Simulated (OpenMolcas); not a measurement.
## Run report: Si2NH6Cl, excited-state calculation (part 1 of 4)

Si2NH6Cl, computed with CASSCF/ANO-RCC-VDZP, DKH2, PCM solvent acetonitrile (OpenMolcas 26.06).

The geometry comes from this level: PBE0-D4/def2-TZVP.

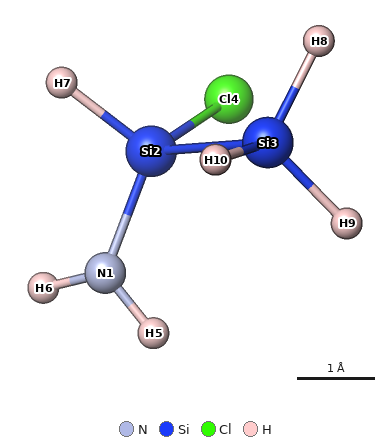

**Figure 1.** The structure (ball-and-stick view, seen at an oblique angle; atoms are numbered from 1 in the order of the input). Bond lengths as drawn: Cl–Si 2.08 Å, H–N 1.01 Å, H–Si 1.48 to 1.49 Å, N–Si 1.71 Å and Si–Si 2.34 Å.

### Results in brief

```tsv
quantity	value
outcome	converged
total energy	−1100.071788 hartree
CASSCF energy	−1100.071788 hartree
basis functions	98
hardware	1 thread of Intel Xeon @ 2.50GHz (Skylake/Cascade Lake), 160 GiB of memory available, shared host
wall time	4.2 min
peak memory	0.086 GiB
```

### Input
```
&GATEWAY
  Coord=geom.xyz
  Basis=ANO-RCC-VDZP
  Group=NoSym
  RICD
  RF-Input
  PCM-Model
  Solvent=acetonitrile
  End of RF-Input

&SEWARD

&RASSCF
  FileOrb=$CurrDir/step2.RasOrb
  Spin=1
  Nactel=4 0 0
  Inactive=27
  Ras2=4
  CIRoot=6 6 1
  OrbListing=Nothing
  OrbAppear=Compact
  RFRoot=1
```

### File geom.xyz
```
10

N     -0.500400     1.640400    -0.476600
Si    -0.088700     0.024400    -0.834700
Si     0.678000    -1.030800     1.103600
Cl    -1.669600    -1.135800    -1.538400
H     -1.066800     1.857300     0.327900
H     -0.657600     2.302300    -1.220500
H      0.889100     0.060000    -1.948200
H      0.872200    -2.482600     0.855100
H     -0.336100    -0.853800     2.179500
H      1.962900    -0.432600     1.555400
```

Launch command:
```bash
export MOLCAS_MEM=1860
pymolcas step5.inp > step5.log
```

### Output
```
--- Start Module: gateway ---

                                              &GATEWAY

                       available to each process: 1.9 GB of memory, 1 thread

++    Symmetry information:
      ---------------------

                    Character Table for C1

                             E
                    a        1  x, y, xy, Rz, z, xz, Ry, yz, Rx, I
--

++    Basis set information:
      ----------------------

      Basis set label: N.ANO-RCC...3S2P1D.

      Electronic valence basis set:
      ------------------
      Associated Effective Charge   7.000000 au
      Associated Actual Charge      7.000000 au
      Nuclear Model: Point charge

      Shell  nPrim  nBasis  Cartesian Spherical Contaminant
         s      14       3        X
         p       9       2        X
         d       4       1                 X

      Basis set label: SI.ANO-RCC...4S3P1D.

      Electronic valence basis set:
      ------------------
      Associated Effective Charge  14.000000 au
      Associated Actual Charge     14.000000 au
      Nuclear Model: Point charge

      Shell  nPrim  nBasis  Cartesian Spherical Contaminant
         s      17       4        X
         p      12       3        X
         d       5       1                 X

      Basis set label: CL.ANO-RCC...4S3P1D.

      Electronic valence basis set:
      ------------------
      Associated Effective Charge  17.000000 au
      Associated Actual Charge     17.000000 au
      Nuclear Model: Point charge

      Shell  nPrim  nBasis  Cartesian Spherical Contaminant
         s      17       4        X
         p      12       3        X
         d       5       1                 X

      Basis set label: H.ANO-RCC...2S1P.

      Electronic valence basis set:
      ------------------
      Associated Effective Charge   1.000000 au
      Associated Actual Charge      1.000000 au
      Nuclear Model: Point charge

      Shell  nPrim  nBasis  Cartesian Spherical Contaminant
         s       8       2        X
         p       4       1        X
--

++    Molecular structure info:
      -------------------------

                    ************************************************
                    **** Cartesian Coordinates / bohr, angstrom ****
                    ************************************************

     Center  Label                x              y              z                     x              y              z
        1      N1              -0.945619       3.099907      -0.900643             -0.500400       1.640400      -0.476600
        2      SI2             -0.167619       0.046109      -1.577354             -0.088700       0.024400      -0.834700
        3      SI3              1.281234      -1.947930       2.085502              0.678000      -1.030800       1.103600
        4      CL4             -3.155087      -2.146351      -2.907155             -1.669600      -1.135800      -1.538400
        5      H5              -2.015960       3.509788       0.619641             -1.066800       1.857300       0.327900
        6      H6              -1.242684       4.350716      -2.306411             -0.657600       2.302300      -1.220500
        7      H7               1.680155       0.113384      -3.681564              0.889100       0.060000      -1.948200
        8      H8               1.648219      -4.691434       1.615905              0.872200      -2.482600       0.855100
        9      H9              -0.635137      -1.613448       4.118658             -0.336100      -0.853800       2.179500
       10      H10              3.709343      -0.817496       2.939280              1.962900      -0.432600       1.555400

                    ***************************************
                    *    InterNuclear Distances / bohr    *
                    ***************************************

               1 N1            2 SI2           3 SI3           4 CL4           5 H5            6 H6
    1 N1       0.000000
    2 SI2      3.223182        0.000000
    3 SI3      6.273483        4.414961        0.000000
    4 CL4      6.035814        3.937031        6.681836        0.000000
    5 H5       1.903916        4.498914        6.542700        6.762234        0.000000
    6 H6       1.904981        4.496324        8.082821        6.799269        3.141162        0.000000
    7 H7       4.852580        2.801160        6.137361        5.393114        6.610386        5.328135
    8 H8       8.588714        5.994872        2.807493        7.071581        9.037632       10.271434
    9 H9       6.892423        5.951240        2.813909        7.483059        6.355890        8.787598
   10 H10      7.194423        6.014702        2.811144        9.114113        7.542228        8.874134

               7 H7            8 H8            9 H9           10 H10
    7 H7       0.000000
    8 H8       7.151956        0.000000
    9 H9       8.317812        4.577279        0.000000
   10 H10      6.987111        4.583335        4.571541        0.000000

                    *******************************************
                    *    InterNuclear Distances / angstrom    *
                    *******************************************

               1 N1            2 SI2           3 SI3           4 CL4           5 H5            6 H6
    1 N1       0.000000
    2 SI2      1.705634        0.000000
    3 SI3      3.319784        2.336297        0.000000
    4 CL4      3.194015        2.083387        3.535875        0.000000
    5 H5       1.007509        2.380723        3.462248        3.578420        0.000000
    6 H6       1.008073        2.379352        4.277245        3.598018        1.662231        0.000000
    7 H7       2.567875        1.482310        3.247752        2.853913        3.498066        2.819528
    8 H8       4.544952        3.172350        1.485661        3.742120        4.782509        5.435409
    9 H9       3.647313        3.149261        1.489056        3.959864        3.363392        4.650197
   10 H10      3.807125        3.182843        1.487594        4.822981        3.991175        4.695990

               7 H7            8 H8            9 H9           10 H10
    7 H7       0.000000
    8 H8       3.784652        0.000000
    9 H9       4.401597        2.422192        0.000000
   10 H10      3.697420        2.425396        2.419155        0.000000

                    **************************************
                    *    Valence Bond Angles / degree    *
                    **************************************
                          Atom centers                 Phi
                      5 H5       1 N1       6 H6       111.11
                      8 H8       3 SI3      9 H9       109.03
                      8 H8       3 SI3     10 H10      109.32
                      9 H9       3 SI3     10 H10      108.72
--

            Nuclear Potential Energy            274.28579159 au

--- Stop Module: gateway /rc=_RC_ALL_IS_WELL_ ---
--- Module gateway spent 1 second ---

--- Start Module: seward ---

                                              &SEWARD

                       available to each process: 1.9 GB of memory, 1 thread

               SEWARD will generate:
                  Multipole Moment integrals up to order  2
                  Kinetic Energy integrals
                  Nuclear Attraction integrals (point charge)
                  One-Electron Hamiltonian integrals
                  Velocity integrals
                  Relativistic Douglas-Kroll-Hess integrals:
                    - Parametrization         : EXP
                    - DKH order of Hamiltonian: 2
                    - DKH order of Properties : 0
                         - multipole moment operators
                         - electric potential operators
                         - contact operators
                  Reaction Field integrals (PCM)
                  Orbital angular momentum around ( -0.8042  -0.7569  -0.8716 )
                  Velocity quadrupole around ( -0.8042  -0.7569  -0.8716 )
                  Atomic mean-field integrals
                  RI decomposed two-electron repulsion integrals stored Cholesky style
                   - acCD auxiliary basis
                   - CD Threshold:   1.00E-04

                   Integrals are discarded if absolute value <: 1.00E-14
                   Integral cutoff threshold is set to       <: 1.00E-16

            Nuclear Potential Energy            274.28579159 au

      Basis set specifications :
      Symmetry species         a
      Basis functions           98

--- Stop Module: seward /rc=_RC_ALL_IS_WELL_ ---
--- Module seward spent 4 seconds ---

--- Start Module: rasscf ---

                                              &RASSCF

                       available to each process: 1.9 GB of memory, 1 thread

      Header of the ONEINT file:
      --------------------------

      OrdInt status: non-squared

      Cartesian coordinates in angstrom:
      -----------------------------------------------------
      No.  Label        X            Y            Z
      -----------------------------------------------------
       1   N1        -0.50040000   1.64040000  -0.47660000
       2   SI2       -0.08870000   0.02440000  -0.83470000
       3   SI3        0.67800000  -1.03080000   1.10360000
       4   CL4       -1.66960000  -1.13580000  -1.53840000
       5   H5        -1.06680000   1.85730000   0.32790000
       6   H6        -0.65760000   2.30230000  -1.22050000
       7   H7         0.88910000   0.06000000  -1.94820000
       8   H8         0.87220000  -2.48260000   0.85510000
       9   H9        -0.33610000  -0.85380000   2.17950000
      10   H10        1.96290000  -0.43260000   1.55540000
      -----------------------------------------------------
      Nuclear repulsion energy =  274.28579159

++    Wave function specifications:
      -----------------------------

      Number of closed shell electrons          54
      Number of electrons in active shells       4
      Max number of holes in RAS1 space          0
      Max nr of electrons in RAS3 space          0
      Number of inactive orbitals               27
      Number of active orbitals                  4
      Number of secondary orbitals              67
      Spin quantum number                      0.0
      State symmetry                             1
--

++    Orbital specifications:
      -----------------------

      Symmetry species                           1
                                                 a
      Frozen orbitals                            0
      Inactive orbitals                         27
      Active orbitals                            4
      RAS1 orbitals                              0
      RAS2 orbitals                              4
      RAS3 orbitals                              0
      Secondary orbitals                        67
      Deleted orbitals                           0
      Number of basis functions                 98
--

++    CI expansion specifications:
      ----------------------------

      Number of CSFs                            20
      Number of spin combinations               21
      Number of determinants                    36
      Number of root(s) required                 6
      Root chosen for geometry opt.              6
      CI roots used                              1     2     3     4     5     6
      weights                                0.167 0.167 0.167 0.167 0.167 0.167
      highest root included in the CI            6
      max. size of the explicit Hamiltonian     20
--

++    Optimization specifications:
      ----------------------------

      RASSCF algorithm: LK RI/DF
      Maximum number of macro iterations       200
      Maximum number of SX iterations          100
      Threshold for RASSCF energy            1.000E-08
      Threshold for max MO rotation          1.000E-01
      Threshold for max BLB element          1.000E-04
      Level shift parameter                  5.000E-01
      Make Quasi-Newton update

      Polarizable Continuum Model (PCM) activated
      Solvent: acetonitrile
      Version: Dielectric
      Average area for surface element on the cavity boundary: 0.4000 angstrom^2
      Minimum radius for added spheres: 0.2000 angstrom
      Calculation type: equilibrium

      Reaction field from state:            1
--

      The MO-coefficients are taken from the file:
      step2.RasOrb
      Title: RASSCF average (pseudo-natural) orbitals

      Total molecular charge    0.00

      ************************************************************************************************************************
      *                                            Wave function control section                                             *
      ************************************************************************************************************************

                                         RASSCF iterations: Energy and convergence statistics
                                         ----------------------------------------------------
```
